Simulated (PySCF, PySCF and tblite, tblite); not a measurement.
# C8H14: conformers and averaged spectra

Aim: find the conformers of C8H14 (`CC[C@H]1CC[C@@H]2C[C@@H]21`), weigh them, and average their properties.

Programs: PySCF 2.14.0 with density-fitted response routines of our own, and tblite 0.8.0. All values are computed, except where a source is named. Atoms count from 0 throughout.

## Step 1: The molecule as given

22 atoms, charge 0, multiplicity 1; geometry from: MMFF94s geometry.

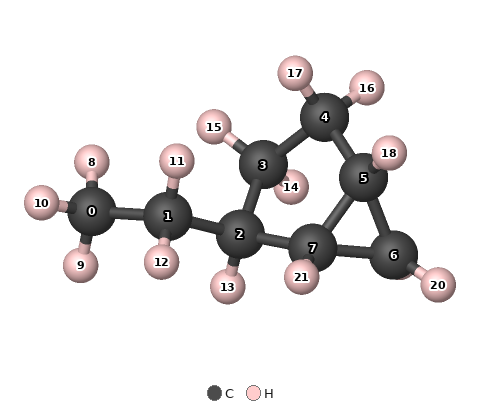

The starting geometry (carbon dark grey, hydrogen pink), atoms numbered.

## Step 2: GFN2-xTB relaxation, conformer 1

The job: settings as JSON, then the geometry in Å.

```
{"job": {"xc": "GFN2-xTB", "basis": "xTB", "kind": "relax"}, "charge": 0, "multiplicity": 1}
C     -2.769000    -0.269800    -0.184200
C     -1.434000    -0.848300     0.200200
C     -0.238000    -0.172500    -0.491900
C      0.012400     1.274000     0.009200
C      1.038500     1.111400     1.156900
C      1.822100    -0.115200     0.794000
C      2.392100    -0.330300    -0.587200
C      1.053100    -0.897900    -0.198000
H     -2.871500     0.771100     0.136400
H     -2.927000    -0.312400    -1.263000
H     -3.588200    -0.837800     0.286800
H     -1.314400    -0.801900     1.300600
H     -1.438900    -1.918300    -0.036700
H     -0.422900    -0.156200    -1.579300
H      0.457600     1.867200    -0.789000
H     -0.885100     1.800900     0.358400
H      1.679300     2.000400     1.239800
H      0.525700     0.953500     2.105400
H      2.283000    -0.609100     1.645800
H      2.439400     0.501500    -1.268500
H      3.218000    -1.018100    -0.680100
H      0.957500    -1.972800    -0.101400
```

On the command line:

```
$ OMP_NUM_THREADS=1 python ens_run.py task.json out
```

The driver reads the study from task.json and runs its stages one after another.

The log of the run:

```text
step      E/eV     max force
  0    -660.13786    1.037
  1    -660.18616    0.443
  2    -660.19850    0.319
  3    -660.22186    0.262
  4    -660.22934    0.244
  5    -660.23587    0.227
  6    -660.23875    0.201
  7    -660.24171    0.149
  8    -660.24417    0.105
  9    -660.24592    0.093
 10    -660.24700    0.109
 11    -660.24807    0.113
 12    -660.24932    0.102
 13    -660.25051    0.072
 14    -660.25136    0.060
 15    -660.25191    0.046
 16    -660.25232    0.045
 17    -660.25263    0.041
 18    -660.25287    0.038
 19    -660.25287    0.038
 20    -660.25297    0.027
 21    -660.25321    0.023
 22    -660.25327    0.024
 23    -660.25347    0.022
 24    -660.25357    0.022
 25    -660.25367    0.019
 26    -660.25374    0.020
 27    -660.25382    0.020
 28    -660.25390    0.022
 29    -660.25399    0.024
 30    -660.25407    0.021
 31    -660.25414    0.022
 32    -660.25420    0.022
 33    -660.25427    0.022
 34    -660.25433    0.020
 35    -660.25438    0.016
 36    -660.25442    0.014
 37    -660.25446    0.015
 38    -660.25450    0.016
 39    -660.25454    0.012
 40    -660.25458    0.013
 41    -660.25461    0.013
 42    -660.25465    0.014
 43    -660.25469    0.020
 44    -660.25475    0.020
 45    -660.25482    0.020
 46    -660.25488    0.019
 47    -660.25495    0.017
 48    -660.25500    0.017
 49    -660.25504    0.014
 50    -660.25508    0.013
 51    -660.25512    0.017
 52    -660.25518    0.021
 53    -660.25527    0.024
 54    -660.25535    0.024
 55    -660.25542    0.020
 56    -660.25548    0.017
 57    -660.25554    0.018
 58    -660.25560    0.016
 59    -660.25564    0.013
 60    -660.25567    0.012
 61    -660.25570    0.013
 62    -660.25572    0.011
 63    -660.25574    0.009
 64    -660.25575    0.010
 65    -660.25577    0.009
 66    -660.25580    0.015
 67    -660.25584    0.016
 68    -660.25588    0.013
 69    -660.25591    0.014
 70    -660.25594    0.012
 71    -660.25596    0.009
 72    -660.25597    0.007
 73    -660.25598    0.007
 74    -660.25599    0.008
 75    -660.25600    0.008
 76    -660.25600    0.006
 77    -660.25601    0.005
 78    -660.25602    0.006
 79    -660.25602    0.006
 80    -660.25603    0.007
 81    -660.25604    0.005
 82    -660.25604    0.004
 83    -660.25605    0.004
 84    -660.25605    0.004
```

It took 0.42 s on 1 thread of INTEL XEON PLATINUM 8581C at 2.30GHz, shared host.

Gain 0.118 eV; displacement 0.08 Å root mean square.

**GFN2-xTB relaxation, conformer 2**

The job: settings as JSON, then the geometry in Å.

```
{"job": {"xc": "GFN2-xTB", "basis": "xTB", "kind": "relax"}, "charge": 0, "multiplicity": 1}
C      2.762400     0.048800    -0.117300
C      1.497500    -0.578900     0.466500
C      0.288700    -0.465500    -0.443000
C     -0.896900    -1.312500     0.071500
C     -1.726000    -0.378500     0.970000
C     -1.509500     0.988600     0.379500
C     -1.618400     1.262000    -1.099800
C     -0.274600     0.950900    -0.467900
H      2.997300    -0.391100    -1.089100
H      2.634200     1.130300    -0.240500
H      3.605600    -0.116600     0.545400
H      1.713600    -1.647100     0.657800
H      1.292300    -0.125300     1.462000
H      0.551500    -0.787700    -1.461100
H     -1.513300    -1.637600    -0.767300
H     -0.583600    -2.219900     0.627200
H     -2.782000    -0.650500     0.969300
H     -1.356400    -0.407900     1.993600
H     -1.647700     1.804400     1.086500
H     -2.084600     0.521000    -1.726600
H     -1.806200     2.287600    -1.404500
H      0.445700     1.744900    -0.413300
```

The log of the run:

```text
step      E/eV     max force
  0    -660.14391    0.931
  1    -660.18705    0.413
  2    -660.20168    0.327
  3    -660.22108    0.287
  4    -660.22827    0.227
  5    -660.23317    0.231
  6    -660.23651    0.206
  7    -660.23974    0.155
  8    -660.24198    0.108
  9    -660.24380    0.098
 10    -660.24534    0.111
 11    -660.24663    0.110
 12    -660.24757    0.100
 13    -660.24832    0.079
 14    -660.24907    0.094
 15    -660.24977    0.081
 16    -660.25022    0.060
 17    -660.25046    0.030
 18    -660.25046    0.030
 19    -660.25055    0.026
 20    -660.25083    0.021
 21    -660.25089    0.018
 22    -660.25103    0.017
 23    -660.25108    0.017
 24    -660.25113    0.015
 25    -660.25117    0.015
 26    -660.25120    0.013
 27    -660.25123    0.012
 28    -660.25126    0.013
 29    -660.25129    0.014
 30    -660.25131    0.011
 31    -660.25133    0.009
 32    -660.25134    0.007
 33    -660.25135    0.006
 34    -660.25136    0.006
 35    -660.25136    0.008
 36    -660.25137    0.008
 37    -660.25137    0.003
```

It took 0.2 s on 1 thread of INTEL XEON PLATINUM 8581C at 2.30GHz, shared host.

Relaxing gained 0.107 eV and moved the atoms by 0.05 Å on average (rms).

## Step 3: GFN2-xTB relaxation, conformer 3

The job: settings as JSON, then the geometry in Å.

```
{"job": {"xc": "GFN2-xTB", "basis": "xTB", "kind": "relax"}, "charge": 0, "multiplicity": 1}
C      2.079500     0.171600     0.958400
C      1.721400     0.575200    -0.479600
C      0.297900     0.265200    -0.916100
C     -0.118300    -1.207300    -0.790300
C     -0.942300    -1.316000     0.518600
C     -1.503100     0.059600     0.732500
C     -2.222000     0.817500    -0.352400
C     -0.740100     1.030100    -0.115100
H      2.018700    -0.911800     1.101000
H      3.091900     0.479500     1.196600
H      1.404900     0.655900     1.681100
H      1.910100     1.642700    -0.581000
H      2.417000     0.061300    -1.136800
H      0.211500     0.563000    -1.975900
H     -0.765200    -1.476200    -1.626600
H      0.727400    -1.905500    -0.782100
H     -1.732600    -2.060400     0.426900
H     -0.300700    -1.600200     1.352800
H     -1.700800     0.301500     1.775500
H     -2.540900     0.282000    -1.228200
H     -2.901800     1.613300    -0.041700
H     -0.423000     1.978300     0.281800
```

The log of the run:

```text
step      E/eV     max force
  0    -660.13230    1.006
  1    -660.17346    0.395
  2    -660.18705    0.331
  3    -660.20351    0.271
  4    -660.21134    0.230
  5    -660.21677    0.241
  6    -660.21992    0.218
  7    -660.22358    0.163
  8    -660.22696    0.113
  9    -660.22942    0.114
 10    -660.23103    0.111
 11    -660.23254    0.109
 12    -660.23414    0.097
 13    -660.23555    0.077
 14    -660.23661    0.070
 15    -660.23744    0.055
 16    -660.23809    0.056
 17    -660.23850    0.039
 18    -660.23850    0.039
 19    -660.23866    0.027
 20    -660.23891    0.027
 21    -660.23900    0.031
 22    -660.23917    0.024
 23    -660.23925    0.020
 24    -660.23932    0.017
 25    -660.23936    0.015
 26    -660.23940    0.017
 27    -660.23944    0.016
 28    -660.23947    0.017
 29    -660.23951    0.014
 30    -660.23954    0.012
 31    -660.23957    0.012
 32    -660.23960    0.013
 33    -660.23963    0.012
 34    -660.23965    0.011
 35    -660.23967    0.010
 36    -660.23969    0.010
 37    -660.23971    0.009
 38    -660.23972    0.007
 39    -660.23973    0.005
 40    -660.23973    0.005
 41    -660.23974    0.006
 42    -660.23974    0.008
 43    -660.23976    0.009
 44    -660.23977    0.009
 45    -660.23978    0.008
 46    -660.23980    0.007
 47    -660.23981    0.007
 48    -660.23982    0.009
 49    -660.23984    0.008
 50    -660.23985    0.006
 51    -660.23985    0.007
 52    -660.23986    0.007
 53    -660.23987    0.007
 54    -660.23988    0.005
 55    -660.23989    0.005
 56    -660.23989    0.005
 57    -660.23990    0.004
```

Run time: 0.28 s. Hardware: 1 thread of INTEL XEON PLATINUM 8581C at 2.30GHz, shared host.

Relaxing gained 0.108 eV and moved the atoms by 0.06 Å on average (rms).

**GFN2-xTB relaxation, conformer 4**

The job: settings as JSON, then the geometry in Å.

```
{"job": {"xc": "GFN2-xTB", "basis": "xTB", "kind": "relax"}, "charge": 0, "multiplicity": 1}
C      2.765000     0.038800    -0.150900
C      1.574100    -0.916900    -0.093300
C      0.260500    -0.242800    -0.410400
C     -0.910400    -1.244100    -0.501500
C     -2.169800    -0.418900    -0.222900
C     -1.715900     0.626200     0.744600
C     -1.078200     1.917600     0.291700
C     -0.210600     0.737500     0.652400
H      2.661600     0.844200     0.584700
H      3.685700    -0.491200     0.064300
H      2.836300     0.488900    -1.146600
H      1.752000    -1.739800    -0.793800
H      1.536400    -1.368700     0.926600
H      0.340000     0.282600    -1.378400
H     -0.951300    -1.762200    -1.453200
H     -0.811600    -2.006900     0.308300
H     -2.525300     0.053300    -1.151400
H     -2.974900    -1.040700     0.178700
H     -2.163900     0.561200     1.732300
H     -1.164700     2.203900    -0.739400
H     -1.095400     2.759300     0.987600
H      0.350100     0.738100     1.569700
```

The log of the run:

```text
step      E/eV     max force
  0    -660.07026    1.091
  1    -660.11782    0.371
  2    -660.12853    0.355
  3    -660.15121    0.250
  4    -660.15825    0.200
  5    -660.16418    0.201
  6    -660.16777    0.175
  7    -660.17190    0.122
  8    -660.17473    0.115
  9    -660.17672    0.085
 10    -660.17805    0.091
 11    -660.17916    0.097
 12    -660.18013    0.091
 13    -660.18108    0.074
 14    -660.18203    0.095
 15    -660.18292    0.088
 16    -660.18362    0.055
 17    -660.18415    0.050
 18    -660.18463    0.053
 19    -660.18507    0.062
 20    -660.18541    0.038
 21    -660.18541    0.038
 22    -660.18554    0.029
 23    -660.18572    0.024
 24    -660.18579    0.024
 25    -660.18594    0.021
 26    -660.18603    0.026
 27    -660.18615    0.030
 28    -660.18628    0.032
 29    -660.18645    0.035
 30    -660.18663    0.035
 31    -660.18682    0.039
 32    -660.18701    0.036
 33    -660.18725    0.034
 34    -660.18752    0.044
 35    -660.18776    0.039
 36    -660.18794    0.032
 37    -660.18809    0.031
 38    -660.18821    0.031
 39    -660.18834    0.026
 40    -660.18845    0.021
 41    -660.18858    0.030
 42    -660.18873    0.040
 43    -660.18889    0.034
 44    -660.18900    0.018
 45    -660.18907    0.015
 46    -660.18912    0.021
 47    -660.18917    0.025
 48    -660.18923    0.020
 49    -660.18929    0.021
 50    -660.18937    0.026
 51    -660.18948    0.036
 52    -660.18961    0.032
 53    -660.18970    0.019
 54    -660.18977    0.018
 55    -660.18983    0.021
 56    -660.18990    0.026
 57    -660.18997    0.022
 58    -660.19003    0.014
 59    -660.19006    0.012
 60    -660.19010    0.015
 61    -660.19013    0.017
 62    -660.19016    0.012
 63    -660.19018    0.010
 64    -660.19020    0.012
 65    -660.19023    0.011
 66    -660.19025    0.009
 67    -660.19026    0.007
 68    -660.19027    0.006
 69    -660.19028    0.005
 70    -660.19029    0.005
 71    -660.19029    0.006
 72    -660.19030    0.006
 73    -660.19030    0.006
 74    -660.19031    0.004
```

It took 0.39 s on 1 thread of INTEL XEON PLATINUM 8581C at 2.30GHz, shared host.

The energy fell by 0.120 eV, and the atoms moved 0.10 Å (root mean square).

## Step 4: GFN2-xTB relaxation, conformer 5

The job: settings as JSON, then the geometry in Å.

```
{"job": {"xc": "GFN2-xTB", "basis": "xTB", "kind": "relax"}, "charge": 0, "multiplicity": 1}
C      2.785500    -0.521500     0.260900
C      1.550400     0.143400     0.875600
C      0.385200     0.235600    -0.080400
C     -0.179900    -1.124200    -0.528800
C     -1.634700    -0.855600    -0.911100
C     -2.066100     0.242700     0.010500
C     -1.806100     1.694500    -0.306300
C     -0.820800     0.921900     0.541600
H      3.614800    -0.518600     0.973200
H      2.570900    -1.559900    -0.007100
H      3.093000     0.017300    -0.638400
H      1.259800    -0.422100     1.785600
H      1.824300     1.147200     1.233600
H      0.688800     0.805100    -0.974800
H      0.390200    -1.568900    -1.337100
H     -0.168800    -1.831700     0.336300
H     -1.693800    -0.517600    -1.957300
H     -2.252700    -1.755300    -0.805400
H     -2.839800    -0.029600     0.716300
H     -1.522000     1.964700    -1.307800
H     -2.426000     2.439200     0.198800
H     -0.762600     1.112800     1.600700
```

The log of the run:

```text
step      E/eV     max force
  0    -660.07030    0.955
  1    -660.11652    0.371
  2    -660.12755    0.363
  3    -660.14819    0.272
  4    -660.15628    0.201
  5    -660.16185    0.204
  6    -660.16517    0.179
  7    -660.16923    0.137
  8    -660.17226    0.103
  9    -660.17421    0.081
 10    -660.17535    0.087
 11    -660.17632    0.087
 12    -660.17725    0.080
 13    -660.17813    0.067
 14    -660.17894    0.069
 15    -660.17970    0.081
 16    -660.18037    0.057
 17    -660.18095    0.046
 18    -660.18150    0.045
 19    -660.18203    0.068
 20    -660.18248    0.058
 21    -660.18279    0.040
 22    -660.18279    0.040
 23    -660.18291    0.034
 24    -660.18319    0.022
 25    -660.18328    0.023
 26    -660.18353    0.028
 27    -660.18371    0.029
 28    -660.18392    0.035
 29    -660.18417    0.043
 30    -660.18447    0.047
 31    -660.18476    0.045
 32    -660.18501    0.038
 33    -660.18523    0.034
 34    -660.18550    0.038
 35    -660.18579    0.042
 36    -660.18603    0.040
 37    -660.18623    0.037
 38    -660.18642    0.034
 39    -660.18665    0.036
 40    -660.18690    0.036
 41    -660.18714    0.031
 42    -660.18735    0.035
 43    -660.18759    0.034
 44    -660.18783    0.034
 45    -660.18802    0.031
 46    -660.18814    0.023
 47    -660.18823    0.021
 48    -660.18834    0.027
 49    -660.18844    0.023
 50    -660.18852    0.020
 51    -660.18860    0.019
 52    -660.18868    0.020
 53    -660.18877    0.018
 54    -660.18885    0.019
 55    -660.18890    0.020
 56    -660.18895    0.017
 57    -660.18901    0.017
 58    -660.18907    0.016
 59    -660.18912    0.017
 60    -660.18917    0.020
 61    -660.18923    0.019
 62    -660.18930    0.018
 63    -660.18937    0.018
 64    -660.18944    0.020
 65    -660.18950    0.016
 66    -660.18955    0.014
 67    -660.18960    0.014
 68    -660.18963    0.014
 69    -660.18967    0.014
 70    -660.18970    0.015
 71    -660.18974    0.013
 72    -660.18977    0.012
 73    -660.18979    0.007
 74    -660.18980    0.007
 75    -660.18981    0.006
 76    -660.18982    0.008
 77    -660.18983    0.008
 78    -660.18984    0.005
 79    -660.18984    0.005
 80    -660.18984    0.005
 81    -660.18985    0.005
 82    -660.18985    0.004
```

Wall time 0.41 s (1 thread of INTEL XEON PLATINUM 8581C at 2.30GHz, shared host).

Gain 0.120 eV; displacement 0.11 Å root mean square.

**GFN2-xTB relaxation, conformer 6**

The job: settings as JSON, then the geometry in Å.

```
{"job": {"xc": "GFN2-xTB", "basis": "xTB", "kind": "relax"}, "charge": 0, "multiplicity": 1}
C      2.525700    -0.351000    -0.226700
C      1.694600     0.568100     0.670500
C      0.199700     0.586800     0.425900
C     -0.228100     0.913500    -1.035200
C     -1.661700     0.365900    -1.127900
C     -1.663800    -0.845600    -0.249900
C     -1.931000    -0.737500     1.223600
C     -0.509200    -0.711500     0.721000
H      2.527200     0.008500    -1.257400
H      3.553900    -0.370900     0.118200
H      2.140000    -1.377200    -0.218400
H      1.869000     0.256200     1.721700
H      2.087100     1.584500     0.592200
H     -0.233500     1.359000     1.077400
H     -0.169000     1.982300    -1.255200
H      0.393700     0.368900    -1.735900
H     -2.382000     1.112100    -0.772700
H     -1.911600     0.109800    -2.170300
H     -1.801000    -1.780800    -0.756900
H     -2.358300     0.176700     1.620700
H     -2.270400    -1.627100     1.747700
H      0.118300    -1.571200     0.886800
```

The log of the run:

```text
step      E/eV     max force
  0    -660.01949    0.924
  1    -660.05912    0.389
  2    -660.06896    0.354
  3    -660.08695    0.306
  4    -660.09535    0.264
  5    -660.10148    0.207
  6    -660.10564    0.176
  7    -660.10966    0.164
  8    -660.11277    0.128
  9    -660.11474    0.089
 10    -660.11593    0.077
 11    -660.11689    0.092
 12    -660.11786    0.101
 13    -660.11879    0.087
 14    -660.11956    0.060
 15    -660.12015    0.045
 16    -660.12064    0.060
 17    -660.12111    0.070
 18    -660.12155    0.053
 19    -660.12190    0.037
 20    -660.12190    0.037
 21    -660.12203    0.031
 22    -660.12225    0.024
 23    -660.12233    0.022
 24    -660.12246    0.028
 25    -660.12259    0.030
 26    -660.12277    0.028
 27    -660.12295    0.030
 28    -660.12314    0.030
 29    -660.12336    0.033
 30    -660.12367    0.041
 31    -660.12408    0.050
 32    -660.12454    0.048
 33    -660.12495    0.047
 34    -660.12531    0.048
 35    -660.12565    0.043
 36    -660.12596    0.042
 37    -660.12619    0.032
 38    -660.12637    0.033
 39    -660.12657    0.030
 40    -660.12682    0.044
 41    -660.12713    0.053
 42    -660.12745    0.043
 43    -660.12775    0.043
 44    -660.12799    0.037
 45    -660.12818    0.034
 46    -660.12835    0.036
 47    -660.12851    0.035
 48    -660.12869    0.032
 49    -660.12889    0.034
 50    -660.12907    0.033
 51    -660.12919    0.023
 52    -660.12928    0.021
 53    -660.12936    0.018
 54    -660.12944    0.022
 55    -660.12952    0.021
 56    -660.12962    0.024
 57    -660.12971    0.020
 58    -660.12978    0.018
 59    -660.12985    0.016
 60    -660.12990    0.017
 61    -660.12996    0.018
 62    -660.13002    0.016
 63    -660.13007    0.015
 64    -660.13011    0.012
 65    -660.13013    0.010
 66    -660.13014    0.006
 67    -660.13015    0.006
 68    -660.13016    0.005
 69    -660.13016    0.005
 70    -660.13017    0.005
 71    -660.13017    0.005
 72    -660.13018    0.005
 73    -660.13018    0.005
 74    -660.13018    0.004
```

Run time: 0.38 s. Hardware: 1 thread of INTEL XEON PLATINUM 8581C at 2.30GHz, shared host.

The energy fell by 0.111 eV, and the atoms moved 0.14 Å (root mean square).

[end of part 1 of 3]

Hardware for the timed runs behind this: one thread of Intel Xeon Platinum 8581C. The machines were shared with other jobs.
